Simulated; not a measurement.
# The band structure of 1T-ZnBr₂ 5 layers in an electric field

1T-ZnBr₂ 5 layers; a = 3.744 Å in the plane. Computed with PBE (a plane-wave cutoff of 420 eV and 18 × 18 × 1 k-points). The field stands at right angles to the layer. Each panel has its zero at its own valence-band top.

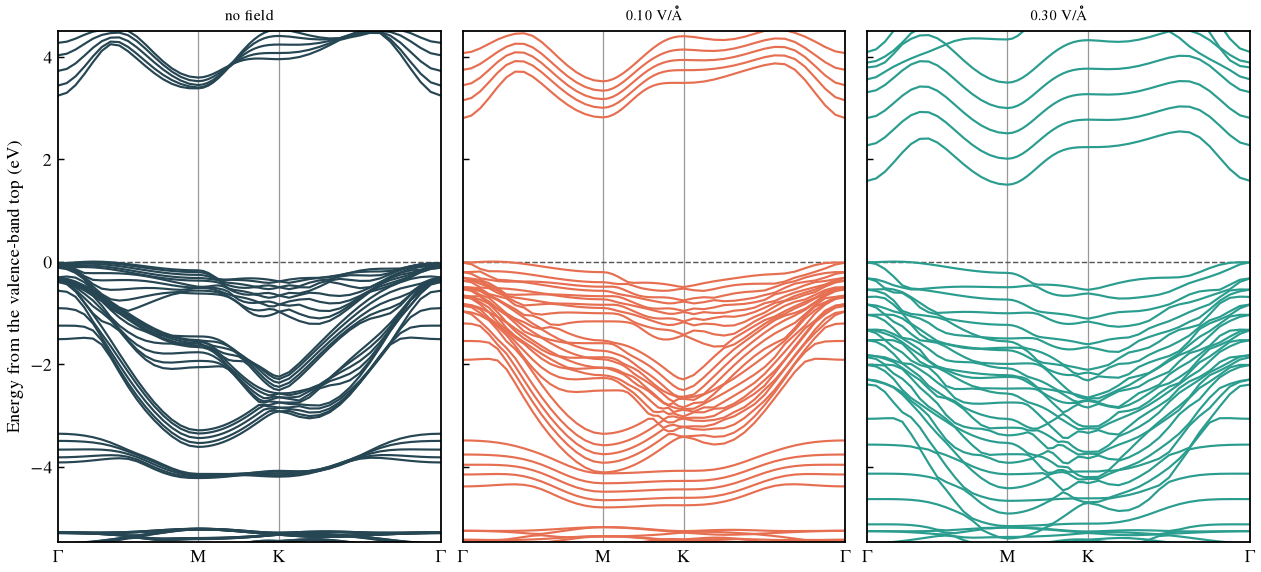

```
   field  gap on the path (eV)  smallest vertical gap (eV)                                     valence top  conduction bottom
no field                  3.24                        3.27  between Γ and M (about 25 % of the way from Γ)                  Γ
0.10 V/Å                  2.80                        2.82  between Γ and M (about 19 % of the way from Γ)                  Γ
0.30 V/Å                  1.50                        1.59  between Γ and M (about 19 % of the way from Γ)                  M
```

The gap on this path is largest with no field, 3.24 eV, and smallest with 0.30 V/Å, 1.50 eV. Gaps from PBE tend to fall short of measured ones, often by a third or more. The run leaves out spin–orbit coupling, which splits some of these bands by up to a few tenths of an eV.

Run times and hardware (PBE-D3(BJ), ZnBr2, 15 atoms, k-mesh 18×18×1, cutoff 420 eV), all on 4 threads of Arm Neoverse N1, shared host:

| run | runs | wall time |
| --- | --- | --- |
| SCF, bands and DOS | 1 | 3.5 min |
| SCF and bands | 2 | 3.7 to 3.8 min each |
